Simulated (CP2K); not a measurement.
**CH4FOSi (SMILES [CH2][SiH](O)F): UBLYP-D2/Ahlrichs-pVDZ (ngrids 5)**

What is the vertical doublet–quartet gap of CH4FOSi at UBLYP-D2/Ahlrichs-pVDZ (ngrids 5)? 

Program for the calculation: CP2K 2026.2.

## Step 1: Starting point

CH4FOSi: 8 atoms, total charge 0, spin state doublet. SMILES: `[CH2][SiH](O)F`. The shape is that of a PBE0-D4/def2-TZVP optimisation. This is one conformer, not always the lowest.

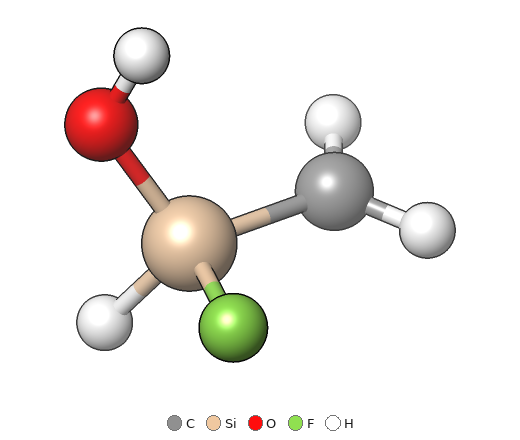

The structure, seen from a chosen angle (carbon grey, silicon light orange, oxygen red, fluorine green, hydrogen white).

## Step 2: The charge distribution at UBLYP-D2/Ahlrichs-pVDZ (ngrids 5)

Input file mol.inp:

```
&FORCE_EVAL
  METHOD QUICKSTEP
  &DFT
    BASIS_SET_FILE_NAME EMSL_BASIS_SETS
    POTENTIAL_FILE_NAME POTENTIAL
    MULTIPLICITY 2
    UKS T
    &QS
      METHOD GAPW
      EPS_DEFAULT 1.0E-10
    &END QS
    &MGRID
      CUTOFF 250
      REL_CUTOFF 40
      NGRIDS 5
    &END MGRID
    &POISSON
      PERIODIC NONE
      POISSON_SOLVER MULTIPOLE
    &END POISSON
    &SCF
      SCF_GUESS ATOMIC
      EPS_SCF 1.0E-06
      MAX_SCF 40
      &OT
        MINIMIZER DIIS
        PRECONDITIONER FULL_ALL
      &END OT
      &OUTER_SCF
        EPS_SCF 1.0E-06
        MAX_SCF 2
      &END OUTER_SCF
    &END SCF
    &XC
      &XC_FUNCTIONAL BLYP
      &END XC_FUNCTIONAL
      &VDW_POTENTIAL
        POTENTIAL_TYPE PAIR_POTENTIAL
        &PAIR_POTENTIAL
          TYPE DFTD2
          REFERENCE_FUNCTIONAL BLYP
          R_CUTOFF 15
        &END PAIR_POTENTIAL
      &END VDW_POTENTIAL
    &END XC
    &PRINT
      &MOMENTS
        PERIODIC F
        REFERENCE COM
        MAX_MOMENT 1
      &END MOMENTS
      &MO_CUBES
        NLUMO 2
        NHOMO -1
        WRITE_CUBE F
      &END MO_CUBES
      &LOWDIN ON
      &END LOWDIN
      &HIRSHFELD OFF
      &END HIRSHFELD
      &OVERLAP_CONDITION ON
      &END OVERLAP_CONDITION
    &END PRINT
  &END DFT
  &SUBSYS
    &CELL
      ABC 10.3 9.9 9.8
      PERIODIC NONE
    &END CELL
    &COORD
      C      4.119000     5.418300     5.092400
      Si     5.625200     4.642600     4.396500
      O      6.612100     4.042900     5.551400
      F      6.371400     5.773000     3.547400
      H      3.760600     6.392400     4.774600
      H      3.489200     4.914500     5.819500
      H      5.359200     3.507600     3.490500
      H      6.810800     4.594600     6.309500
    &END COORD
    &KIND C
      BASIS_SET Ahlrichs-pVDZ
      POTENTIAL ALL
    &END KIND
    &KIND Si
      BASIS_SET Ahlrichs-pVDZ
      POTENTIAL ALL
    &END KIND
    &KIND O
      BASIS_SET Ahlrichs-pVDZ
      POTENTIAL ALL
    &END KIND
    &KIND F
      BASIS_SET Ahlrichs-pVDZ
      POTENTIAL ALL
    &END KIND
    &KIND H
      BASIS_SET Ahlrichs-pVDZ
      POTENTIAL ALL
    &END KIND
  &END SUBSYS
  &PRINT
    &FORCES ON
    &END FORCES
  &END PRINT
&END FORCE_EVAL

&GLOBAL
  PROJECT_NAME mol
  RUN_TYPE ENERGY_FORCE
  PRINT_LEVEL MEDIUM
&END GLOBAL
```

Run with:

```bash
$ OMP_NUM_THREADS=1 cp2k.psmp mol.inp > mol.out
```

The log of the run:

```text
CP2K| version string:                                       CP2K version 2026.2
[...]
 GLOBAL| Method name                                                        CP2K
[...]
 GLOBAL| Run type                                                   ENERGY_FORCE
[...]
 DFT| Spin unrestricted (spin-polarized) Kohn-Sham calculation               UKS
 DFT| Multiplicity                                                             2
[...]
 DFT| Charge                                                                   0
[...]
 FUNCTIONAL| BECKE88:
 FUNCTIONAL| LYP:
[...]
 QS| Method:                                                                GAPW
[...]
 QS| Density cutoff [a.u.]:                                                125.0
[...]
 QS| Relative density cutoff [a.u.]:                                        20.0
[...]
                             - Atoms:                                          8
[...]
                             - Spherical basis functions:                     80
[...]
 Number of electrons:                                                         21
[...]
     1 OT DIIS     0.15E+00    0.8     0.17508667      -482.5532486488 -4.83E+02
[...]
    19 OT DIIS     0.15E+00    1.0     0.00000060      -504.8102350649 -1.38E-09
  *** SCF run converged in    19 steps ***
[...]
  Overlap energy of the core charge distribution:               0.00000214213394
  Self energy of the core charge distribution:               -337.88855961192303
  Core Hamiltonian energy:                                   -177.71308524391776
  Hartree energy:                                              80.05579357436180
  Exchange-correlation energy:                                -14.43311973847911
  Dispersion energy:                                           -0.00565438996621
[...]
                     Mulliken Population Analysis
 #  Atom  Element  Kind  Atomic population (alpha,beta) Net charge  Spin moment
       1     C        1         3.630441     2.604663    -0.235104     1.025778
       2     Si       2         6.650834     6.645372     0.703794     0.005462
       3     O        3         4.167010     4.150184    -0.317195     0.016826
       4     F        4         4.645740     4.643319    -0.289059     0.002421
       5     H        5         0.454641     0.492575     0.052784    -0.037933
       6     H        5         0.457631     0.495375     0.046994    -0.037745
       7     H        5         0.577757     0.556242    -0.133999     0.021515
       8     H        5         0.415945     0.412269     0.171785     0.003676
 # Total charge and spin       21.000000    20.000000     0.000000     1.000000
[...]
  Dipole moment [Debye]
    X= -0.1027420E+01 Y=  0.5938519E+00 Z=  0.1776194E+01  Total=      2.1361455
[...]
 WARNING : did not converge in ot_eigensolver
 number of iterations          299  exceeded maximum
 current gradient / target gradient   7.0006601231293870E-005  /    1.0000000000000001E-005
[...]
 WARNING : did not converge in ot_eigensolver
 number of iterations          299  exceeded maximum
 current gradient / target gradient   1.6813985118496861E-005  /    1.0000000000000001E-005
[...]
 HOMO - LUMO gap [eV] :    3.646232
[...]
 ENERGY| Total FORCE_EVAL ( QS ) energy [hartree]           -504.810235065166466
 FORCES| Atomic forces [hartree/bohr]
 FORCES|   Atom     x               y               z               |f|
 FORCES|      1  2.86538169E-03 -2.28842317E-03 -8.30608070E-04   3.75994716E-03
 FORCES|      2 -1.79600080E-02 -1.21273279E-02 -2.86793278E-03   2.18599864E-02
 FORCES|      3  1.18917131E-02 -1.76904200E-02  5.61777877E-03   2.20436667E-02
 FORCES|      4  1.41110369E-02  2.15350239E-02 -1.68968383E-02   3.07958075E-02
 FORCES|      5 -4.53292720E-03  1.19641972E-02 -3.58404871E-03   1.32866418E-02
 FORCES|      6 -8.02554170E-03 -5.74935504E-03  8.90162935E-03   1.32929834E-02
 FORCES|      7 -1.26423300E-03 -3.87970398E-03 -2.43764739E-03   4.75315820E-03
 FORCES|      8  3.08065918E-03  8.90172651E-03  1.23387701E-02   1.55234160E-02
 FORCES| Sum     1.66081009E-04  6.65717520E-04  2.41102938E-04
 FORCES| Total atomic force                                       7.27250538E-04
[...]
```

It took 60 s on 1 thread of Arm Neoverse V1, shared host; peak memory 0.6 GiB.

Atomic charges (e):

```
atom  Mulliken  Löwdin
  C1    -0.235  -0.176
 Si2    +0.704  +0.508
  O3    -0.317  -0.171
  F4    -0.289  -0.175
  H5    +0.053  +0.025
  H6    +0.047  +0.022
  H7    -0.134  -0.114
  H8    +0.172  +0.081
```

## Step 3: The quartet at the same level

Changes to mol.inp since step 2:

```diff
@@ -1,3 +1,9 @@
+&GLOBAL
+  PROJECT_NAME mol
+  RUN_TYPE ENERGY_FORCE
+  PRINT_LEVEL MEDIUM
+&END GLOBAL
+
 &FORCE_EVAL
-  METHOD QUICKSTEP
+  METHOD Quickstep
   &DFT
@@ -5,3 +11,3 @@
     POTENTIAL_FILE_NAME POTENTIAL
-    MULTIPLICITY 2
+    MULTIPLICITY 4
     UKS T
@@ -105,7 +111 @@
 &END FORCE_EVAL
-
-&GLOBAL
-  PROJECT_NAME mol
-  RUN_TYPE ENERGY_FORCE
-  PRINT_LEVEL MEDIUM
-&END GLOBAL
```

Run with:

```bash
$ OMP_NUM_THREADS=1 cp2k.psmp -i mol.inp > mol.out 2>&1
```

The log of the run:

```text
CP2K| version string:                                       CP2K version 2026.2
[...]
 GLOBAL| Method name                                                        CP2K
[...]
 GLOBAL| Run type                                                   ENERGY_FORCE
[...]
 DFT| Spin unrestricted (spin-polarized) Kohn-Sham calculation               UKS
 DFT| Multiplicity                                                             4
[...]
 DFT| Charge                                                                   0
[...]
 FUNCTIONAL| BECKE88:
 FUNCTIONAL| LYP:
[...]
 QS| Method:                                                                GAPW
[...]
 QS| Density cutoff [a.u.]:                                                125.0
[...]
 QS| Relative density cutoff [a.u.]:                                        20.0
[...]
                             - Atoms:                                          8
[...]
                             - Spherical basis functions:                     80
[...]
 Number of electrons:                                                         22
[...]
     1 OT DIIS     0.15E+00    0.8     0.18329233      -482.0101934005 -4.82E+02
[...]
    25 OT DIIS     0.15E+00    0.9     0.00000080      -504.5171299497 -2.58E-09
  *** SCF run converged in    25 steps ***
[...]
  Overlap energy of the core charge distribution:               0.00000214213394
  Self energy of the core charge distribution:               -337.88855961192303
  Core Hamiltonian energy:                                   -177.68594365392670
  Hartree energy:                                              80.23080980479277
  Exchange-correlation energy:                                -14.33552668346042
  Dispersion energy:                                           -0.00565438996621
[...]
                     Mulliken Population Analysis
 #  Atom  Element  Kind  Atomic population (alpha,beta) Net charge  Spin moment
       1     C        1         3.634791     2.428608    -0.063399     1.206183
       2     Si       2         7.079686     6.526235     0.394079     0.553452
       3     O        3         4.191850     3.763410     0.044740     0.428439
       4     F        4         4.653252     4.590174    -0.243426     0.063078
       5     H        5         0.555484     0.435495     0.009021     0.119988
       6     H        5         0.458229     0.470922     0.070849    -0.012693
       7     H        5         0.610628     0.428446    -0.039074     0.182183
       8     H        5         0.816080     0.356710    -0.172790     0.459370
 # Total charge and spin       22.000000    19.000000     0.000000     3.000000
[...]
  Dipole moment [Debye]
    X= -0.1870008E+01 Y=  0.2648756E+00 Z= -0.6269952E+00  Total=      1.9900283
[...]
 HOMO - LUMO gap [eV] :    0.409606
[...]
 ENERGY| Total FORCE_EVAL ( QS ) energy [hartree]           -504.517129950931746
 FORCES| Atomic forces [hartree/bohr]
 FORCES|   Atom     x               y               z               |f|
 FORCES|      1 -2.18244559E-02 -6.52048772E-03  1.50491714E-02   2.73002050E-02
 FORCES|      2 -2.42032907E-02 -2.84927242E-02 -1.68087861E-02   4.09898756E-02
 FORCES|      3  6.82555788E-03 -6.38786954E-02 -2.17125296E-02   6.78123139E-02
 FORCES|      4  1.43589897E-02  2.23932880E-02 -1.41044429E-02   3.01093880E-02
 FORCES|      5 -6.18483701E-03  3.09434483E-02 -1.78452427E-02   3.62519226E-02
 FORCES|      6 -1.37607394E-04 -9.40053469E-03  7.84887417E-03   1.22471962E-02
 FORCES|      7 -8.27467950E-03 -8.86191801E-04 -2.89076120E-02   3.00816504E-02
 FORCES|      8  3.94777189E-02  5.68055332E-02  7.67931836E-02   1.03356432E-01
 FORCES| Sum     3.73959040E-05  9.63635672E-04  3.12615847E-04
 FORCES| Total atomic force                                       1.01376567E-03
[...]
```

Wall time 65 s (1 thread of Arm Neoverse V1, shared host); peak memory 0.6 GiB.

Atomic charges (e):

```
atom  Mulliken  Löwdin
  C1    -0.063  -0.067
 Si2    +0.394  +0.368
  O3    +0.045  +0.057
  F4    -0.243  -0.132
  H5    +0.009  -0.009
  H6    +0.071  +0.032
  H7    -0.039  -0.046
  H8    -0.173  -0.203
```

## Step 4: What came out

Level: UBLYP-D2/Ahlrichs-pVDZ (ngrids 5).

| quantity | value |
| --- | --- |
| doublet: total energy | -504.81024 Eh |
| doublet: dipole moment | 2.14 D |
| doublet: HOMO energy (highest over α and β) | -5.67 eV |
| doublet: LUMO energy (lowest over α and β) | -3.69 eV |
| doublet: dispersion energy | -14.85 kJ/mol |
| doublet: ⟨S²⟩ | 0.753 |
| doublet: largest force on an atom | 1.584 eV/Å |
| quartet: total energy | -504.51713 Eh |
| quartet: dipole moment | 1.99 D |
| quartet: HOMO energy (highest over α and β) | -0.15 eV |
| quartet: dispersion energy | -14.85 kJ/mol |
| quartet: ⟨S²⟩ | 3.755 |
| quartet: largest force on an atom | 5.315 eV/Å |
| vertical energy of the quartet above the doublet | 7.976 eV |

In words: At this shape the quartet lies 7.98 eV (184 kcal/mol) above the doublet. The largest force (doublet) is 1.58 eV/Å: the shape isn't a stationary point for this species at this level.
